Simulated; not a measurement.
Zr2Ge (6 atoms in the cell), run with an electronic-structure code.

```
crystal:
  lattice:
    - [-2.7231696006, 2.7231696006, 4.3841065983]
    - [2.7231696006, -2.7231696006, 4.3841065983]
    - [2.7231696006, 2.7231696006, -4.3841065983]
  atoms:
    - { symbol: Zr, position: [0.3072224025, 0.3072224025, 0.0] }
    - { symbol: Zr, position: [0.0572224025, 0.5572224025, 0.5] }
    - { symbol: Zr, position: [0.4427775975, 0.9427775975, 0.5] }
    - { symbol: Zr, position: [0.6927775975, 0.6927775975, 0.0] }
    - { symbol: Ge, position: [0.0, 0.0, 0.0] }
    - { symbol: Ge, position: [0.75, 0.25, 0.5] }
basis:
  ecutwfc: 420
kpoints:
  mp_grid: { grid: [10, 10, 10] }
hamiltonian:
  xc: pbe
scf:
  occupations: { method: fixed }
  max_iter: 50
output:
  forces: true
  eigenvalues: true
  stress: true
```

Command:
```bash
dft run input.yaml --threads 1 --pin off --max-ram 2560MiB --backend cpu --events-out ev --progress --plain --runs-dir out
```

What does the convergence history look like?

It converged, after 7 iterations. The residual falls at every step. The input holds an odd setting (fixed occupations whatever the gap). The SCF closed; whether the result suffers isn't judged here.

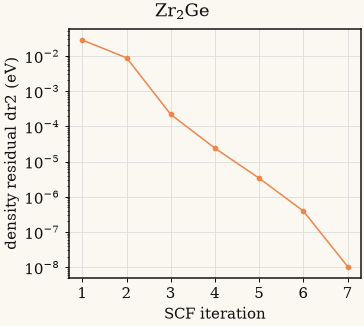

SCF iterations of a calculation: density residual dr2. The starting density is a sum of atomic densities corrected by a trained network.

Time and hardware: the run behind this (6 atoms in its input) needed 34 s on one thread of Arm Neoverse V2, with a peak memory of 0.66 GiB. The host was shared, so the time is rough. The program was a development build.
